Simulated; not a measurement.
# Calculations on TiNH$_{4}$OF$_{3}$

Part 1: Relaxation

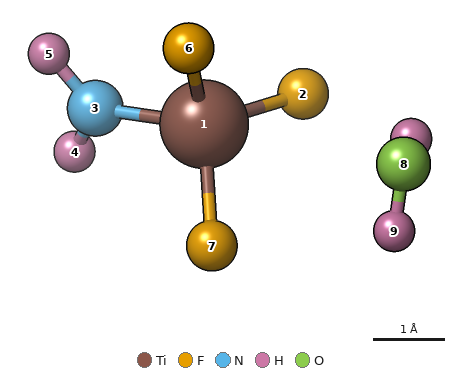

Starting structure of TiNH4OF3. Style: ball-and-stick. Shown at a tilt.

The run was meant to prepare an end point of a later path (reaction) calculation, from a guessed geometry; whether the relaxed structure still is that end point isn't judged here.

The calculation used RKS B3LYP-D4/def2-SVP.

The input:
```yaml
crystal:
  periodic: [false, false, false]
  atoms:
    - { symbol: Ti, position_ang: [0.198627, 0.133901, -0.159631] }
    - { symbol: F, position_ang: [0.129375, -0.037612, 1.637313] }
    - { symbol: "N", position_ang: [1.966408, -0.002654, -0.666756] }
    - { symbol: H, position_ang: [2.503307, -0.867331, -0.657827] }
    - { symbol: H, position_ang: [2.537698, 0.785386, -0.972322] }
    - { symbol: F, position_ang: [-0.271744, 1.704633, -0.738015] }
    - { symbol: F, position_ang: [-0.615141, -1.258366, -0.853164] }
    - { symbol: O, position_ang: [-2.646405, -0.029943, 1.080896] }
    - { symbol: H, position_ang: [-2.731851, -0.936013, 0.750566] }
    - { symbol: H, position_ang: [-1.983072, -0.121703, 1.804239] }
basis:
  gaussian: { orbitals: def2-SVP }
hamiltonian:
  xc: b3lyp
  dispersion: d4
relax:
  f_tol: 0.03
  max_steps: 50
```

Run as
```bash
dft run input.yaml --threads 4 --pin off --max-ram 5120MiB --backend cpu --events-out ev --progress --plain --runs-dir out
```

Question: Where does the relaxation end?

Answer: After 7 accepted moves (8 points after the start) the energy has fallen by 25.8 kJ/mol. The largest force component goes from 0.86 to 0.012 eV/Å. The line search rejected the trial step at point 4 of the run, counted from 0. The atom that moves furthest after the best rigid fit is O8 (0.55 Å). By element the largest moves are O 0.55 Å, H 0.37 Å, F 0.24 Å, Ti 0.23 Å, N 0.18 Å. Among the contacts that change: Ti1–O8 3.108 → 2.377 Å, Ti1–H9 3.250 → 2.746 Å, Ti1–H10 2.947 → 2.729 Å, Ti1–F2 1.806 → 1.782 Å. New bonds form, among them: Ti1–O8 (3.11 → 2.38 Å). Bond angles that change, for instance: N3–Ti1–F6 103.6° → 97.6°, F6–Ti1–F7 117.4° → 123.1°, N3–Ti1–F7 106.1° → 100.5°. Cost: 58 s on 4 threads of AMD EPYC (Zen 3), with other jobs on the host, peak memory 0.34 GiB.

Final geometry:

```xyz
10

Ti    0.0589    0.0603    0.0142
F     0.2639   -0.1022    1.7767
N     1.7921    0.0012   -0.6513
H     2.3741   -0.8341   -0.6959
H     2.2923    0.8136   -1.0081
F    -0.3567    1.6582   -0.5672
F    -0.6076   -1.4315   -0.6861
O    -2.1846    0.0589    0.7987
H    -2.5031   -0.8041    0.4922
H    -2.0419   -0.0500    1.7521
```

The end point in the same view:

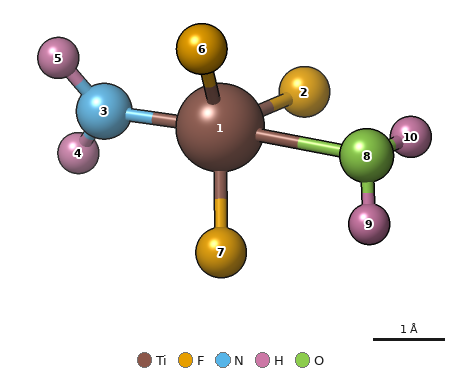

Part 2: Relaxation

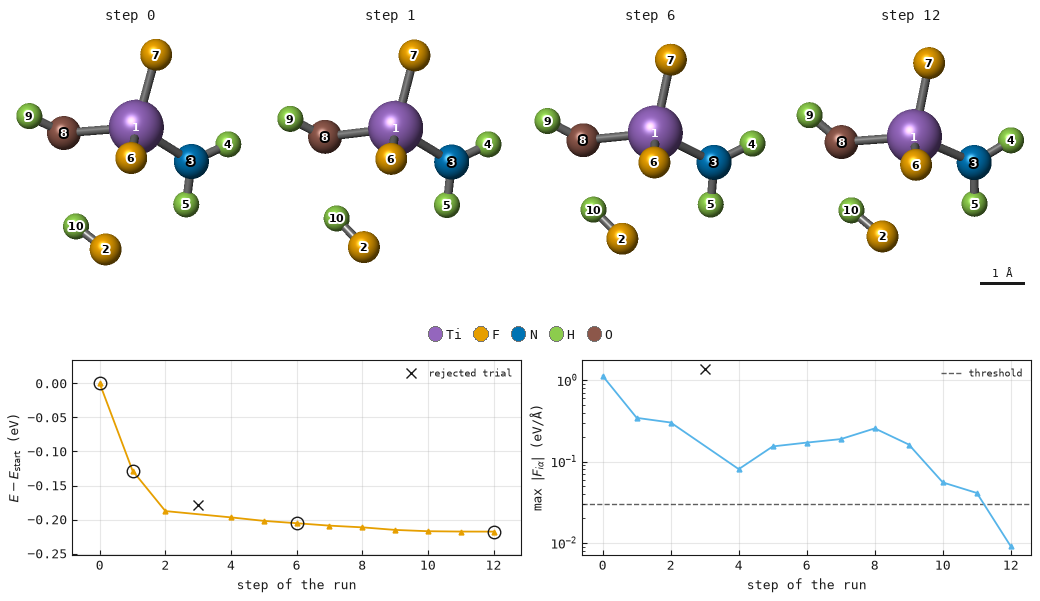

Frames of a relaxation of TiNH$_{4}$OF$_{3}$, marked on the history of the run. Style: ball-and-stick. Shown at a tilt.

The run was meant to prepare an end point of a later path (reaction) calculation, from a guessed geometry; whether the relaxed structure still is that end point isn't judged here.

The calculation used RKS B3LYP-D4/def2-SVP.

The input:
```yaml
crystal:
  periodic: [false, false, false]
  atoms:
    - { symbol: Ti, position_ang: [-0.41458, -0.099326, -0.702408] }
    - { symbol: F, position_ang: [0.297333, 1.031611, 2.016006] }
    - { symbol: "N", position_ang: [1.341277, -0.349163, -0.243658] }
    - { symbol: H, position_ang: [2.066924, -0.864548, -0.734792] }
    - { symbol: H, position_ang: [1.670465, 0.125038, 0.594561] }
    - { symbol: F, position_ang: [-0.821602, 1.586445, -1.022561] }
    - { symbol: F, position_ang: [-0.701545, -0.993698, -2.175354] }
    - { symbol: O, position_ang: [-1.508517, -0.739575, 0.689104] }
    - { symbol: H, position_ang: [-2.474035, -0.732302, 0.625376] }
    - { symbol: H, position_ang: [-0.36852, 0.405816, 2.179027] }
basis:
  gaussian: { orbitals: def2-SVP }
hamiltonian:
  xc: b3lyp
  dispersion: d4
relax:
  f_tol: 0.03
  max_steps: 50
```

Launched with:
```bash
dft run input.yaml --threads 4 --pin off --max-ram 5120MiB --backend cpu --events-out ev --progress --plain --runs-dir out
```

What happens along the run?

The largest move after the best rigid fit is that of H10, 0.48 Å. Largest moves by element: H 0.48 Å, F 0.35 Å, Ti 0.22 Å, O 0.22 Å, N 0.09 Å. Some distances before and after: Ti1–H10 2.926 → 2.397 Å, Ti1–F2 3.029 → 2.503 Å, F2–H10 0.928 → 0.962 Å, Ti1–O8 1.882 → 1.858 Å. Among the angles between lasting bonds that change: Ti1–O8–H9 121.9° → 128.6°, N3–Ti1–O8 109.0° → 114.2°, F7–Ti1–O8 110.7° → 106.6°. Among other motions, groups turn about Ti1–O8 by about 30°. After 11 accepted moves (12 points after the start) the energy has fallen by 0.218 eV. Largest force component: 1.1 eV/Å at the start, 0.009 eV/Å at the end. The line search rejected the trial step at point 3 of the run, counted from 0. Cost: 83 s on 4 threads of AMD EPYC (Zen 3) (shared host), peak memory 0.34 GiB. From step 0 to 1: H10 moves most (0.20 Å), energy −0.128 eV. From step 1 to 6: H10 moves most (0.28 Å), energy −0.077 eV. From step 6 to 12: H9 moves most (0.19 Å), energy −0.012 eV.

Part 3: Path

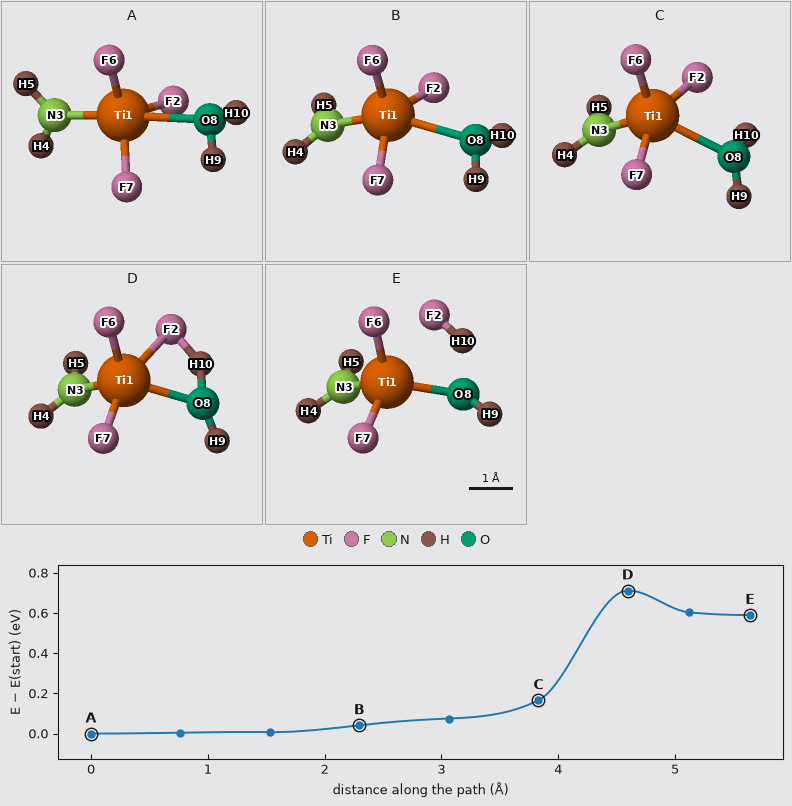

A search for the minimum-energy path of TiNH₄OF₃ by the nudged elastic band. Images are numbered from 0 (start) to 8 (end). Frames A to E are images 0, 3, 5, 6, 8. A ball-and-stick model, seen at a tilt.

All numbers below come from RKS B3LYP-D4/def2-SVP. Set-up: 7 movable images; climbing image; force threshold 0.03 eV/Å; iteration limit 60; starting path through a guess of the saddle point.

**Describe the mechanism and the energy profile.**

Breaking: O8–H10 (0.97 → 1.24 at the top → 1.60 Å), Ti1–F2 (1.78 → 2.14 at the top → 2.50 Å). Forming: F2–H10 (2.31 → 1.12 at the top → 0.96 Å). The energy climbs by 0.71 eV to image 6 and then falls by 0.12 eV, so the end point sits at +0.59 eV. The band is converged. At the top, the vibrational analysis gives one imaginary mode (552i cm⁻¹), as a transition state must have.

The run took 16 min on 4 threads of AMD EPYC (Zen 3), with other jobs on the host, peak memory 0.35 GiB.
